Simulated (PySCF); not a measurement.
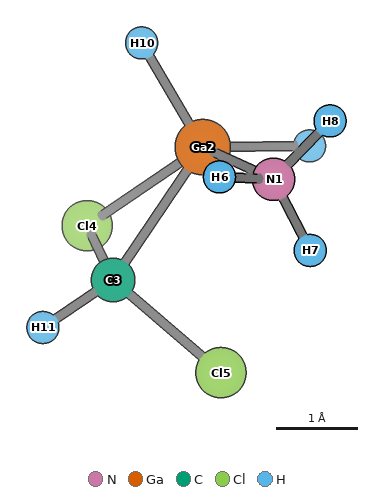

Fig. 1: The input geometry (ball-and-stick view, seen at a tilt; atoms are numbered from 1 in the order of the input). Sticks mark near contacts.

**Geometry relaxation of CH6Cl2GaN**

- system: CH6Cl2GaN
- method: PBE0-D3(BJ)/def2-SVP geometry optimisation, gas phase (PySCF 2.14.0)

Output
```
step   0  E = -2940.43243812  max force = 0.028017
step   1  E = -2940.44869740  max force = 0.026843
step   2  E = -2940.45502158  max force = 0.019355
step   3  E = -2940.45874406  max force = 0.015891
step   4  E = -2940.46302641  max force = 0.006777
step   5  E = -2940.46446584  max force = 0.005059
step   6  E = -2940.46504613  max force = 0.008481
step   7  E = -2940.46602998  max force = 0.003500
step   8  E = -2940.46628782  max force = 0.002734
step   9  E = -2940.46647175  max force = 0.002008
step  10  E = -2940.46656404  max force = 0.001057
step  11  E = -2940.46669382  max force = 0.001827
step  12  E = -2940.46675726  max force = 0.002354
step  13  E = -2940.46690673  max force = 0.002416
step  14  E = -2940.46702514  max force = 0.001406
step  15  E = -2940.46713366  max force = 0.001132
step  16  E = -2940.46717254  max force = 0.000811
step  17  E = -2940.46718190  max force = 0.000297
optimisation converged
```

Trajectory as extended XYZ (Å, eV, eV/Å), 18 frames, from step=0 to step=17
```
11
Properties=species:S:1:pos:R:3:forces:R:3 step=0 energy=-80013.24214
N    -1.6247   -0.3014   -0.1204   -0.8886   1.4407  -0.5389
Ga    0.1658    0.9085    0.0450   -1.2238   0.2220  -0.6079
C     1.4766   -0.5632   -0.3078    0.2118   0.8564   1.3558
Cl    2.6694    0.8065    0.1042    1.2400  -0.1610  -0.1406
Cl    1.1967   -1.4645    1.2027    0.1988  -1.1629   0.5245
H    -1.7873   -0.6503   -1.0630    0.1067  -0.1889  -0.0008
H    -1.5702   -1.0623    0.5256    0.0756  -0.8072   0.5529
H    -2.4554    0.2725    0.1166    0.5780  -0.4466  -0.0281
H    -0.0518    1.3389    1.5217    0.0425  -0.0982   0.2326
H    -0.0191    1.9173   -1.0888   -0.1813   0.4385  -0.6333
H     2.0381   -1.2279   -0.9515   -0.1597  -0.0927  -0.7160
11
Properties=species:S:1:pos:R:3:forces:R:3 step=1 energy=-80013.68458
N    -1.6556   -0.2743   -0.1330   -0.1901   0.2452   0.0305
Ga    0.1366    0.9418    0.0273   -0.7823  -0.0560  -0.5239
C     1.4723   -0.5484   -0.2199    0.5916   0.3145   1.3803
Cl    2.7360    0.7653    0.1459    0.6911  -0.2516  -0.0904
Cl    1.3625   -1.6348    1.2348   -0.0715  -0.0485  -0.2848
H    -1.7902   -0.6603   -1.0651    0.0748  -0.1666  -0.0186
H    -1.5922   -1.0354    0.5457    0.0232  -0.0197  -0.1094
H    -2.4925    0.2717    0.0776    0.0451  -0.0558   0.0967
H    -0.0659    1.3806    1.5112    0.0459  -0.0792   0.1055
H    -0.0415    1.9360   -1.1708   -0.0317  -0.0130  -0.1270
H     1.9685   -1.1705   -0.9684   -0.3961   0.1307  -0.4589
11
Properties=species:S:1:pos:R:3:forces:R:3 step=2 energy=-80013.85667
N    -1.6773   -0.2635   -0.1380   -0.0111   0.1090  -0.0471
Ga    0.1246    0.9456    0.0165   -0.6725  -0.0778  -0.2774
C     1.4844   -0.5187   -0.1590    0.7906   0.0802   0.9952
Cl    2.8012    0.7325    0.1891    0.4063  -0.2282  -0.1183
Cl    1.4524   -1.6990    1.2154   -0.2405   0.1182  -0.2281
H    -1.7977   -0.6806   -1.0604    0.0131  -0.0501   0.0190
H    -1.6142   -1.0147    0.5500    0.0188  -0.0329  -0.0188
H    -2.5162    0.2807    0.0634    0.0073  -0.0320   0.0414
H    -0.0803    1.3903    1.5037    0.0276  -0.0142   0.0302
H    -0.0403    1.9087   -1.2163    0.0006  -0.0626  -0.0188
H     1.9015   -1.1097   -0.9791   -0.3402   0.1903  -0.3774
11
Properties=species:S:1:pos:R:3:forces:R:3 step=3 energy=-80013.95796
N    -1.6691   -0.2875   -0.1455    0.4955  -0.3255  -0.1157
Ga    0.1308    0.9265    0.0000   -0.7053   0.8171   0.2287
C     1.5900   -0.3753   -0.0637   -0.2037   0.0495  -0.1318
Cl    3.0800    0.5771    0.2596   -0.1762  -0.4879  -0.2539
Cl    1.2586   -1.5933    1.1896    0.1820  -0.4056   0.1207
H    -1.7695   -0.7543   -1.0490   -0.1415   0.1997   0.0059
H    -1.5755   -1.0343    0.5423    0.0490  -0.0253   0.1840
H    -2.5206    0.2265    0.0685   -0.0431   0.0769  -0.0775
H    -0.0570    1.3515    1.5069   -0.1357   0.2153  -0.0985
H    -0.0394    1.8215   -1.2884   -0.0616   0.0300   0.0607
H     1.6096   -0.8866   -1.0347    0.7405  -0.1444   0.0773
11
Properties=species:S:1:pos:R:3:forces:R:3 step=4 energy=-80014.07449
N    -1.6681   -0.2684   -0.1405    0.1821  -0.1242   0.0251
Ga    0.1014    0.9632    0.0116   -0.3356  -0.0512   0.0566
C     1.5215   -0.4495   -0.0774    0.3485   0.1169   0.0746
Cl    2.9657    0.5917    0.2435    0.1708  -0.0464  -0.0338
Cl    1.4040   -1.7273    1.1717   -0.2163  -0.0146  -0.0631
H    -1.7714   -0.7241   -1.0470   -0.0383   0.0461  -0.0134
H    -1.5788   -1.0061    0.5609    0.0099   0.0078   0.0127
H    -2.5227    0.2505    0.0563   -0.0162   0.0074  -0.0057
H    -0.1202    1.4395    1.4938   -0.0047   0.0790  -0.0466
H    -0.0490    1.8645   -1.2691    0.0097  -0.0055   0.0129
H     1.7555   -0.9622   -1.0184   -0.1098  -0.0154  -0.0192
11
Properties=species:S:1:pos:R:3:forces:R:3 step=5 energy=-80014.11366
N    -1.6342   -0.2826   -0.1347    0.1161  -0.0930   0.0370
Ga    0.0981    0.9831    0.0183   -0.2456  -0.0108  -0.0175
C     1.5185   -0.4326   -0.0770    0.1143   0.2601  -0.0561
Cl    2.9999    0.5457    0.2428    0.1051  -0.1674   0.0530
Cl    1.2850   -1.7144    1.1501   -0.0330  -0.0549  -0.0010
H    -1.7319   -0.7392   -1.0415   -0.0236   0.0404  -0.0083
H    -1.5242   -1.0178    0.5669    0.0295  -0.0060   0.0046
H    -2.5000    0.2165    0.0654   -0.0131   0.0018  -0.0056
H    -0.1328    1.4791    1.4929    0.0090   0.0571  -0.0459
H    -0.0554    1.8761   -1.2688   -0.0033   0.0102   0.0101
H     1.7152   -0.9421   -1.0289   -0.0554  -0.0377   0.0296
11
Properties=species:S:1:pos:R:3:forces:R:3 step=6 energy=-80014.12945
N    -1.5385   -0.3203   -0.1250   -0.1356  -0.0034   0.0710
Ga    0.0764    1.0400    0.0340   -0.0421   0.3117  -0.0114
C     1.5021   -0.3649   -0.0506   -0.3887   0.2255  -0.4361
Cl    3.0998    0.3338    0.2689    0.0681  -0.1302   0.1033
Cl    1.0391   -1.6739    1.0746    0.2238  -0.3771   0.3325
H    -1.6124   -0.7810   -1.0314    0.0074   0.0095  -0.0215
H    -1.3610   -1.0433    0.5779    0.0397  -0.0151  -0.0416
H    -2.4386    0.1128    0.0804    0.0012   0.0019  -0.0065
H    -0.1839    1.6057    1.4768   -0.0160   0.0240   0.0017
H    -0.0778    1.8980   -1.2779   -0.0295   0.0284  -0.0179
H     1.5328   -0.8351   -1.0423    0.2716  -0.0752   0.0264
11
Properties=species:S:1:pos:R:3:forces:R:3 step=7 energy=-80014.15622
N    -1.5801   -0.3028   -0.1287   -0.0172  -0.0291   0.0620
Ga    0.0759    1.0278    0.0272   -0.0684   0.0487   0.0099
C     1.4955   -0.3950   -0.0571    0.0211   0.1143  -0.1800
Cl    3.0574    0.4094    0.2720    0.0721  -0.0287   0.0433
Cl    1.1848   -1.7285    1.1023   -0.0882  -0.0781   0.0802
H    -1.6609   -0.7615   -1.0358    0.0090   0.0111  -0.0114
H    -1.4252   -1.0301    0.5741    0.0262  -0.0212  -0.0226
H    -2.4700    0.1531    0.0717    0.0039  -0.0170   0.0159
H    -0.1799    1.5846    1.4741    0.0027   0.0219  -0.0049
H    -0.0696    1.8946   -1.2789   -0.0071   0.0069  -0.0118
H     1.6101   -0.8800   -1.0354    0.0460  -0.0289   0.0193
11
Properties=species:S:1:pos:R:3:forces:R:3 step=8 energy=-80014.16324
N    -1.5636   -0.3105   -0.1253   -0.0524   0.0157   0.0361
Ga    0.0717    1.0441    0.0278   -0.0506   0.0233  -0.0469
C     1.4847   -0.3901   -0.0618    0.0440   0.1151  -0.1406
Cl    3.0610    0.3854    0.2730    0.0252  -0.0615   0.0952
Cl    1.1261   -1.7206    1.0981    0.0107  -0.0268   0.0375
H    -1.6402   -0.7634   -1.0357    0.0079   0.0142  -0.0067
H    -1.3881   -1.0402    0.5702    0.0333  -0.0218  -0.0149
H    -2.4608    0.1270    0.0832   -0.0009  -0.0230   0.0168
H    -0.1847    1.6092    1.4713    0.0147   0.0027  -0.0040
H    -0.0772    1.9117   -1.2791   -0.0081  -0.0077  -0.0013
H     1.6091   -0.8808   -1.0364   -0.0238  -0.0301   0.0287
11
Properties=species:S:1:pos:R:3:forces:R:3 step=9 energy=-80014.16824
N    -1.5455   -0.3199   -0.1223   -0.0577   0.0408   0.0064
Ga    0.0611    1.0651    0.0233    0.0034   0.0277  -0.0378
C     1.4791   -0.3718   -0.0585   -0.0122   0.0239  -0.1033
Cl    3.0794    0.3321    0.2954   -0.0167  -0.0213   0.0809
Cl    1.0714   -1.7116    1.0870    0.0531  -0.0083   0.0318
H    -1.6170   -0.7644   -1.0373   -0.0025   0.0137  -0.0078
H    -1.3341   -1.0523    0.5613    0.0221  -0.0155  -0.0106
H    -2.4534    0.0869    0.1007    0.0016  -0.0201   0.0217
H    -0.1986    1.6471    1.4590    0.0133  -0.0069   0.0056
H    -0.0910    1.9247   -1.2891   -0.0080  -0.0214  -0.0027
H     1.5866   -0.8641   -1.0342    0.0036  -0.0129   0.0157
11
Properties=species:S:1:pos:R:3:forces:R:3 step=10 energy=-80014.17075
N    -1.5508   -0.3197   -0.1228   -0.0096   0.0214  -0.0066
Ga    0.0584    1.0655    0.0163    0.0122   0.0095  -0.0208
C     1.4833   -0.3685   -0.0589   -0.0182  -0.0128  -0.0472
Cl    3.0800    0.3347    0.3111   -0.0258  -0.0002   0.0544
Cl    1.0754   -1.7085    1.0910    0.0255   0.0132   0.0039
H    -1.6265   -0.7579   -1.0405   -0.0125   0.0146  -0.0065
H    -1.3282   -1.0564    0.5529    0.0150  -0.0092  -0.0070
H    -2.4589    0.0800    0.1110    0.0022  -0.0134   0.0247
H    -0.1986    1.6465    1.4528    0.0132  -0.0007   0.0035
H    -0.0955    1.9228   -1.2970   -0.0074  -0.0213  -0.0056
H     1.5995   -0.8667   -1.0305    0.0055  -0.0011   0.0071
11
Properties=species:S:1:pos:R:3:forces:R:3 step=11 energy=-80014.17428
N    -1.5575   -0.3211   -0.1249    0.0552  -0.0117  -0.0377
Ga    0.0514    1.0677   -0.0041    0.0224  -0.0308   0.0025
C     1.4880   -0.3621   -0.0606    0.0023  -0.0594   0.0940
Cl    3.0704    0.3502    0.3579   -0.0510   0.0209  -0.0060
Cl    1.0700   -1.6967    1.1011   -0.0100   0.0401  -0.0474
H    -1.6504   -0.7390   -1.0505   -0.0321   0.0139  -0.0010
H    -1.3009   -1.0697    0.5263    0.0012  -0.0019   0.0007
H    -2.4645    0.0573    0.1446    0.0026   0.0010   0.0274
H    -0.1957    1.6457    1.4353    0.0134   0.0160  -0.0043
H    -0.1095    1.9162   -1.3210   -0.0035  -0.0158  -0.0101
H     1.6367   -0.8768   -1.0186   -0.0004   0.0276  -0.0180
11
Properties=species:S:1:pos:R:3:forces:R:3 step=12 energy=-80014.17601
N    -1.5593   -0.3230   -0.1274    0.0565  -0.0244  -0.0344
Ga    0.0480    1.0666   -0.0157    0.0260  -0.0369   0.0096
C     1.4905   -0.3591   -0.0577    0.0008  -0.0627   0.1210
Cl    3.0603    0.3638    0.3883   -0.0370   0.0302  -0.0257
Cl    1.0664   -1.6924    1.1039   -0.0245   0.0303  -0.0521
H    -1.6686   -0.7292   -1.0565   -0.0316   0.0113   0.0006
H    -1.2856   -1.0780    0.5098   -0.0029  -0.0025  -0.0022
H    -2.4627    0.0463    0.1654    0.0051   0.0071   0.0257
H    -0.1933    1.6474    1.4235    0.0072   0.0237  -0.0088
H    -0.1155    1.9062   -1.3374   -0.0004  -0.0095  -0.0106
H     1.6579   -0.8769   -1.0108    0.0008   0.0335  -0.0231
11
Properties=species:S:1:pos:R:3:forces:R:3 step=13 energy=-80014.18008
N    -1.5609   -0.3310   -0.1343    0.0274  -0.0432  -0.0023
Ga    0.0400    1.0616   -0.0451    0.0298  -0.0340   0.0143
C     1.4971   -0.3509   -0.0439   -0.0114  -0.0441   0.1243
Cl    3.0296    0.4027    0.4722    0.0063   0.0370  -0.0484
Cl    1.0540   -1.6890    1.1029   -0.0366  -0.0058  -0.0404
H    -1.7213   -0.7068   -1.0685   -0.0178   0.0065   0.0001
H    -1.2464   -1.1023    0.4648   -0.0114  -0.0061  -0.0132
H    -2.4491    0.0187    0.2231    0.0117   0.0168   0.0168
H    -0.1912    1.6631    1.3871   -0.0135   0.0335  -0.0164
H    -0.1267    1.8711   -1.3841    0.0078   0.0054  -0.0104
H     1.7128   -0.8653   -0.9889    0.0078   0.0340  -0.0243
11
Properties=species:S:1:pos:R:3:forces:R:3 step=14 energy=-80014.18330
N    -1.5615   -0.3399   -0.1379    0.0005  -0.0466   0.0344
Ga    0.0349    1.0555   -0.0660    0.0251  -0.0193   0.0064
C     1.5034   -0.3440   -0.0280   -0.0192  -0.0176   0.0723
Cl    3.0051    0.4340    0.5385    0.0312   0.0277  -0.0383
Cl    1.0477   -1.6967    1.0926   -0.0287  -0.0252  -0.0183
H    -1.7655   -0.6931   -1.0723   -0.0030   0.0066  -0.0034
H    -1.2217   -1.1239    0.4311   -0.0140  -0.0074  -0.0214
H    -2.4322    0.0000    0.2688    0.0122   0.0176   0.0066
H    -0.1984    1.6876    1.3527   -0.0270   0.0283  -0.0166
H    -0.1287    1.8362   -1.4224    0.0125   0.0113  -0.0084
H     1.7550   -0.8439   -0.9718    0.0103   0.0245  -0.0131
11
Properties=species:S:1:pos:R:3:forces:R:3 step=15 energy=-80014.18625
N    -1.5619   -0.3523   -0.1380   -0.0148  -0.0350   0.0582
Ga    0.0299    1.0486   -0.0862    0.0114   0.0002  -0.0069
C     1.5112   -0.3347   -0.0078   -0.0151   0.0106   0.0029
Cl    2.9823    0.4639    0.6085    0.0323   0.0074  -0.0124
Cl    1.0456   -1.7138    1.0722   -0.0079  -0.0241   0.0042
H    -1.8117   -0.6818   -1.0697    0.0067   0.0104  -0.0075
H    -1.2012   -1.1502    0.3984   -0.0114  -0.0060  -0.0215
H    -2.4103   -0.0186    0.3182    0.0073   0.0111  -0.0040
H    -0.2203    1.7260    1.3086   -0.0290   0.0114  -0.0093
H    -0.1240    1.7944   -1.4643    0.0139   0.0077  -0.0045
H     1.7984   -0.8098   -0.9544    0.0067   0.0063   0.0007
11
Properties=species:S:1:pos:R:3:forces:R:3 step=16 energy=-80014.18731
N    -1.5626   -0.3605   -0.1344   -0.0079  -0.0198   0.0417
Ga    0.0269    1.0451   -0.0966    0.0001   0.0088  -0.0076
C     1.5168   -0.3276    0.0031   -0.0063   0.0123  -0.0185
Cl    2.9743    0.4763    0.6453    0.0157  -0.0013   0.0000
Cl    1.0483   -1.7257    1.0571    0.0030  -0.0088   0.0084
H    -1.8350   -0.6755   -1.0647    0.0050   0.0114  -0.0069
H    -1.1933   -1.1670    0.3827   -0.0062  -0.0029  -0.0121
H    -2.3981   -0.0286    0.3461    0.0023   0.0045  -0.0048
H    -0.2424    1.7516    1.2801   -0.0177  -0.0010  -0.0017
H    -0.1181    1.7703   -1.4874    0.0104  -0.0001  -0.0025
H     1.8212   -0.7868   -0.9459    0.0017  -0.0031   0.0041
11
Properties=species:S:1:pos:R:3:forces:R:3 step=17 energy=-80014.18757
N    -1.5633   -0.3642   -0.1308    0.0010  -0.0097   0.0153
Ga    0.0255    1.0437   -0.1005   -0.0053   0.0094  -0.0020
C     1.5199   -0.3238    0.0062   -0.0001   0.0041  -0.0107
Cl    2.9736    0.4810    0.6570    0.0035  -0.0017   0.0002
Cl    1.0524   -1.7294    1.0516    0.0036   0.0014   0.0051
H    -1.8432   -0.6714   -1.0616    0.0009   0.0085  -0.0031
H    -1.1923   -1.1753    0.3775   -0.0022  -0.0007  -0.0040
H    -2.3941   -0.0324    0.3579    0.0004   0.0008  -0.0015
H    -0.2555    1.7614    1.2682   -0.0064  -0.0047   0.0011
H    -0.1151    1.7601   -1.4967    0.0058  -0.0037  -0.0021
H     1.8300   -0.7779   -0.9434   -0.0011  -0.0037   0.0018
```

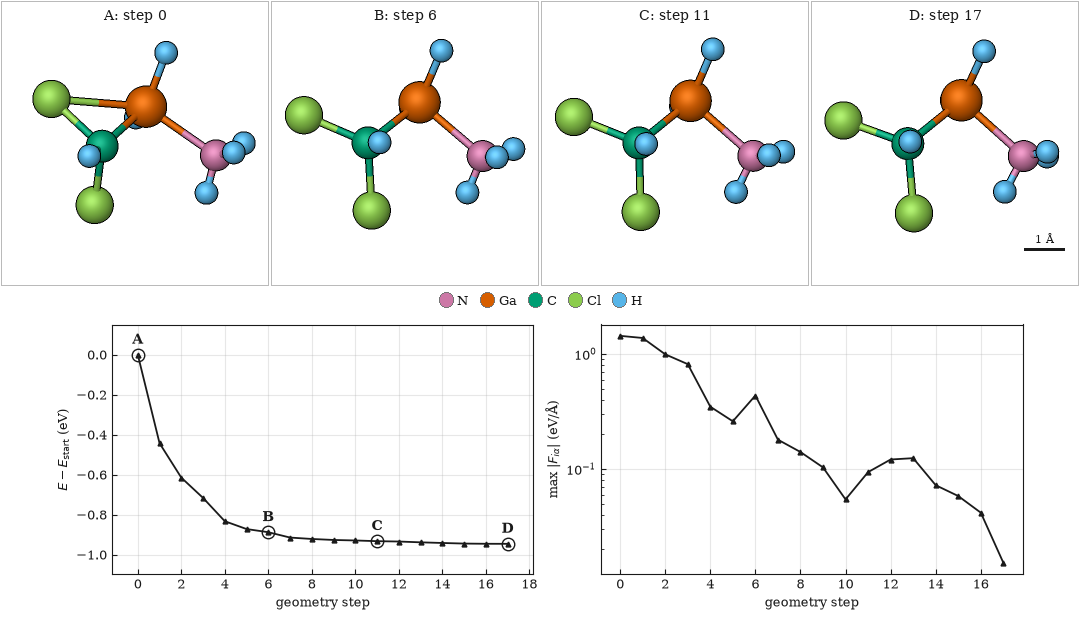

Fig. 2: Frames of the relaxation (ball-and-stick view, seen at a tilt) above the curves, on which the letters mark them (steps are counted from 0).

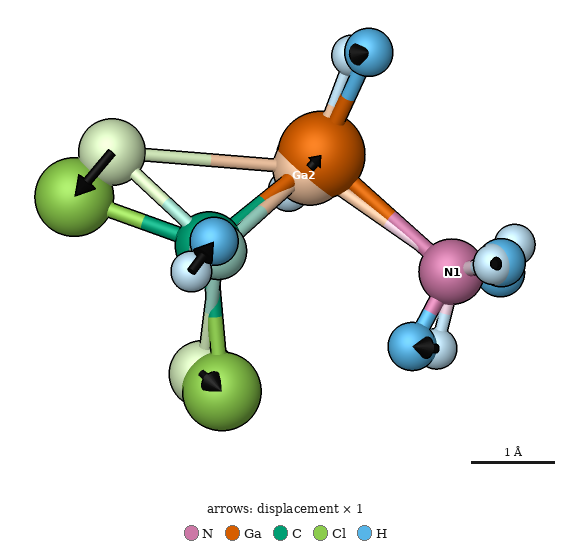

Fig. 3: Start (faint) and end (solid) with the displacements as black arrows, at true length (ball-and-stick view, seen at a tilt). The two geometries are laid on each other by the best rigid fit. The atom that moves furthest after the best rigid fit is Cl4 (0.72 Å). By element the largest moves are Cl 0.72 Å, H 0.50 Å, C 0.31 Å, Ga 0.21 Å, N 0.06 Å. Among the contacts that change: Ga2–Cl4 2.506 → 3.095 Å, C3–Cl4 1.862 → 1.784 Å, Ga2–H10 1.529 → 1.576 Å, N1–Ga2 2.167 → 2.123 Å. Among the angles that change: Ga2–C3–H11 153.6° → 116.2°, Ga2–C3–Cl4 80.8° → 108.4°, Ga2–C3–Cl5 96.9° → 111.3°. Over 17 geometry steps the energy falls by 0.945 eV. The largest force component goes from 1.4 to 0.015 eV/Å. (Atoms are counted from 1 in the order of the input.)

This output came from the following input.

Input file
```
{"job": {"xc": "PBE0", "basis": "def2-SVP", "d3": "d3bj", "grid": 1, "shake": 0.01, "kind": "geom"}, "charge": 0, "multiplicity": 1}
N     -1.624710    -0.301400    -0.120370
Ga     0.165850     0.908490     0.044990
C      1.476570    -0.563210    -0.307790
Cl     2.669450     0.806540     0.104170
Cl     1.196680    -1.464490     1.202710
H     -1.787280    -0.650280    -1.062950
H     -1.570160    -1.062260     0.525590
H     -2.455420     0.272530     0.116580
H     -0.051840     1.338870     1.521720
H     -0.019110     1.917290    -1.088840
H      2.038080    -1.227910    -0.951450
```

The first line tells a small driver script what to run in PySCF; the rest is the geometry in Å.

Command:
```bash
OMP_NUM_THREADS=1 python <driver script> task.json out
```

Results in brief

```csv
quantity,value
outcome,converged
total energy,−2940.467182 hartree
dipole moment,5.62 D
point group,C1
hardware,"1 CPU thread, shared host"
wall time,3.1 min
peak memory,0.52 GiB
```

Hardware: one thread of Arm Neoverse V1. The machine was shared with other jobs.
